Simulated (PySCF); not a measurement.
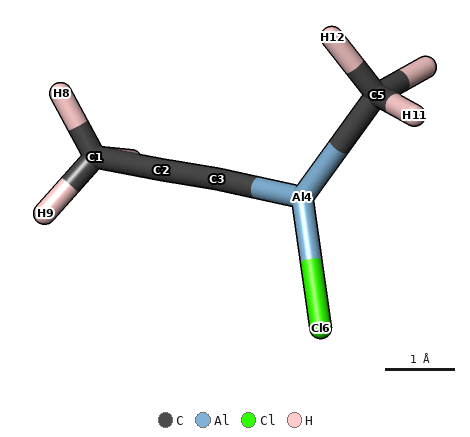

Figure 1. The structure as given in the input (stick view, seen at a tilt; atoms are numbered from 1 in the order of the input). Sticks mark near contacts. Bond lengths as drawn: Al–C 1.89 to 2.02 Å, Al–Cl 2.04 Å, C–C 1.23 to 1.48 Å and C–H 1.06 to 1.11 Å.

Geometry relaxation, with input and output: C$_{4}$H$_{6}$AlCl

System: C$_{4}$H$_{6}$AlCl.
Method: PBE0-D3(BJ)/def2-SVP geometry optimisation, gas phase (PySCF 2.14.0).

Input file
```
{"job": {"xc": "PBE0", "basis": "def2-SVP", "d3": "d3bj", "grid": 1, "shake": 0.01, "kind": "geom"}, "charge": 0, "multiplicity": 1}
C      3.085010    -0.317080     0.185610
C      1.658720     0.059720     0.268320
C      0.468020     0.353100     0.337130
Al    -1.345460     0.867040     0.434000
C     -2.862810    -0.471660     0.458750
Cl    -1.782320     2.863450     0.486300
H      3.354680    -0.441260    -0.861410
H      3.267820    -1.208590     0.726100
H      3.679040     0.508360     0.621760
H     -2.953440    -0.994170    -0.474920
H     -3.842270    -0.010230     0.685150
H     -2.687290    -1.236950     1.230580
```

The first line tells a small driver script what to run in PySCF; the rest is the geometry in Å.

Run as:
```bash
OMP_NUM_THREADS=1 python <driver script> task.json out
```

What the program printed
```
step   0  E = -857.91488667  max force = 0.038873
step   1  E = -857.92069940  max force = 0.008181
step   2  E = -857.92101132  max force = 0.001550
step   3  E = -857.92102910  max force = 0.000596
step   4  E = -857.92103340  max force = 0.000198
optimisation converged
```

Trajectory as extended XYZ (Å, eV, eV/Å), 5 frames, from step=0 to step=4
```
12
Properties=species:S:1:pos:R:3:forces:R:3 step=0 energy=-23345.05315
C     3.0850   -0.3171    0.1856   -1.3427   1.9989  -0.2290
C     1.6587    0.0597    0.2683    0.2208  -0.2779   0.0033
C     0.4680    0.3531    0.3371    0.5624  -0.0501  -0.0218
Al   -1.3455    0.8670    0.4340   -0.7431  -1.9019  -0.0648
C    -2.8628   -0.4717    0.4587    0.5729   1.1533   0.9975
Cl   -1.7823    2.8634    0.4863   -0.2475   1.2137   0.0452
H     3.3547   -0.4413   -0.8614    0.2623  -0.1078  -0.3424
H     3.2678   -1.2086    0.7261    0.3401  -1.3358   0.7338
H     3.6790    0.5084    0.6218    0.0869  -0.2438  -0.1388
H    -2.9534   -0.9942   -0.4749   -0.0175  -0.4537  -0.9516
H    -3.8423   -0.0102    0.6852    0.1989   0.0481  -0.0809
H    -2.6873   -1.2369    1.2306    0.1066  -0.0430   0.0495
12
Properties=species:S:1:pos:R:3:forces:R:3 step=1 energy=-23345.21133
C     3.0108   -0.3199    0.1789   -0.1862  -0.0513   0.1280
C     1.6176    0.0854    0.2750    0.0383  -0.0392  -0.0140
C     0.4447    0.4297    0.3476    0.0863   0.0464   0.0014
Al   -1.3858    0.9048    0.4419   -0.1479  -0.4207  -0.0316
C    -2.7725   -0.4759    0.4708    0.0408   0.1686  -0.0153
Cl   -1.8829    2.9478    0.4968   -0.0432   0.0867   0.0060
H     3.2922   -0.4738   -0.8738    0.0424  -0.0513   0.0003
H     3.1906   -1.2577    0.7364   -0.0104   0.1144  -0.1272
H     3.6673    0.4561    0.5970    0.0735   0.0356   0.0131
H    -2.8255   -1.0107   -0.4959    0.0538   0.0785   0.0675
H    -3.7759   -0.0779    0.6863    0.0034   0.0266  -0.0210
H    -2.5421   -1.2358    1.2363    0.0492   0.0057  -0.0072
12
Properties=species:S:1:pos:R:3:forces:R:3 step=2 energy=-23345.21981
C     3.0234   -0.3080    0.1808   -0.0394   0.0309   0.0406
C     1.6276    0.0792    0.2725    0.0181  -0.0091  -0.0111
C     0.4510    0.4093    0.3440   -0.0108  -0.0023  -0.0011
Al   -1.3868    0.8611    0.4386    0.0571  -0.0502  -0.0134
C    -2.7924   -0.4686    0.4737   -0.0547  -0.0275   0.0386
Cl   -1.8782    2.9087    0.4952   -0.0283   0.0797   0.0022
H     3.3139   -0.4653   -0.8695    0.0140  -0.0153  -0.0028
H     3.2120   -1.2429    0.7319    0.0057   0.0026  -0.0204
H     3.6773    0.4731    0.5994    0.0038  -0.0067  -0.0067
H    -2.8504   -0.9965   -0.4934    0.0126   0.0001   0.0001
H    -3.7858   -0.0449    0.6864    0.0246   0.0102  -0.0113
H    -2.5730   -1.2332    1.2377   -0.0028  -0.0123  -0.0148
12
Properties=species:S:1:pos:R:3:forces:R:3 step=3 energy=-23345.22030
C     3.0244   -0.3053    0.1823   -0.0061   0.0167   0.0084
C     1.6284    0.0798    0.2708    0.0052  -0.0004  -0.0044
C     0.4515    0.4085    0.3418   -0.0080  -0.0024  -0.0041
Al   -1.3864    0.8585    0.4378    0.0254  -0.0191  -0.0042
C    -2.7943   -0.4709    0.4748   -0.0090  -0.0161   0.0261
Cl   -1.8814    2.9084    0.4946   -0.0152   0.0307  -0.0007
H     3.3186   -0.4650   -0.8669    0.0030  -0.0033  -0.0010
H     3.2138   -1.2401    0.7322    0.0029  -0.0080   0.0010
H     3.6782    0.4759    0.6007   -0.0021  -0.0019  -0.0016
H    -2.8514   -0.9967   -0.4933    0.0050  -0.0010  -0.0080
H    -3.7856   -0.0429    0.6858    0.0039   0.0083  -0.0039
H    -2.5773   -1.2382    1.2367   -0.0052  -0.0035  -0.0077
12
Properties=species:S:1:pos:R:3:forces:R:3 step=4 energy=-23345.22041
C     3.0258   -0.3016    0.1844    0.0102  -0.0036  -0.0080
C     1.6293    0.0812    0.2689   -0.0043   0.0032   0.0035
C     0.4518    0.4081    0.3389    0.0001  -0.0013  -0.0064
Al   -1.3862    0.8553    0.4370    0.0011   0.0080   0.0025
C    -2.7950   -0.4744    0.4755    0.0100  -0.0036   0.0058
Cl   -1.8876    2.9064    0.4929   -0.0031  -0.0092  -0.0030
H     3.3237   -0.4629   -0.8637   -0.0024   0.0037   0.0014
H     3.2157   -1.2363    0.7346   -0.0012  -0.0010   0.0063
H     3.6780    0.4806    0.6033   -0.0020   0.0018   0.0025
H    -2.8509   -0.9974   -0.4944   -0.0011   0.0010  -0.0037
H    -3.7848   -0.0423    0.6847   -0.0025   0.0007  -0.0005
H    -2.5813   -1.2445    1.2352   -0.0047   0.0002  -0.0004
```

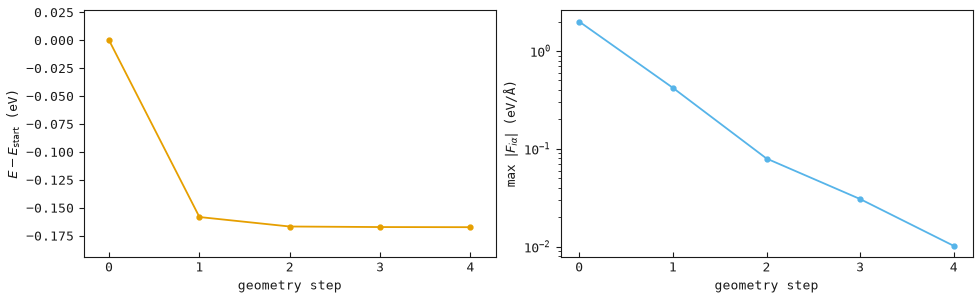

Figure 2. Progress of the relaxation, step by step (steps are counted from 0).

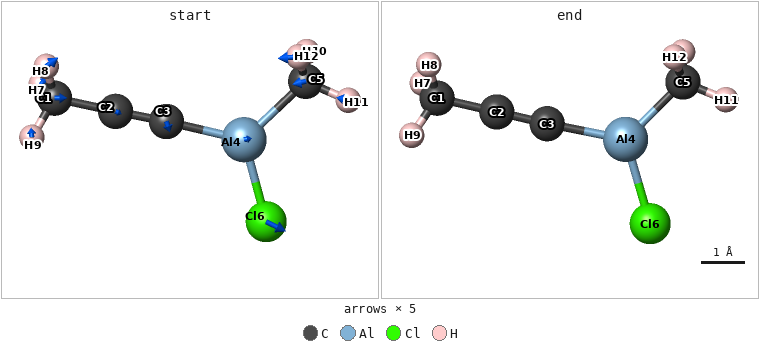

Figure 3. Before (left) and after (right) the relaxation, at one scale (ball-and-stick view, seen at a tilt). The blue arrows give the displacements, magnified 5 times. The largest moves after the best rigid fit, 0.11 Å, are those of Cl6 and H10. Largest moves by element: Cl 0.11 Å, H 0.10 Å, C 0.07 Å, Al 0.04 Å. Among the contacts that change: Al4–C5 2.024 → 1.938 Å, Al4–Cl6 2.044 → 2.112 Å, C1–H8 1.058 → 1.101 Å, C5–H10 1.074 → 1.103 Å. Among the angles that change: C2–C1–H9 107.8° → 111.1°, H7–C1–H8 110.6° → 107.7°. The energy falls by 0.167 eV in 4 geometry steps. Largest force component: 2 eV/Å at the start, 0.01 eV/Å at the end. (Atoms are counted from 1 in the order of the input.)

Results in brief

| quantity | value |
| --- | --- |
| outcome | converged |
| total energy | −857.921033 hartree |
| dipole moment | 2.81 D |
| point group | C1 |
| hardware | 1 CPU thread, shared host |
| wall time | 24 s |
| peak memory | 0.51 GiB |

Hardware: one thread of Arm Neoverse V2. The machine was shared with other jobs.
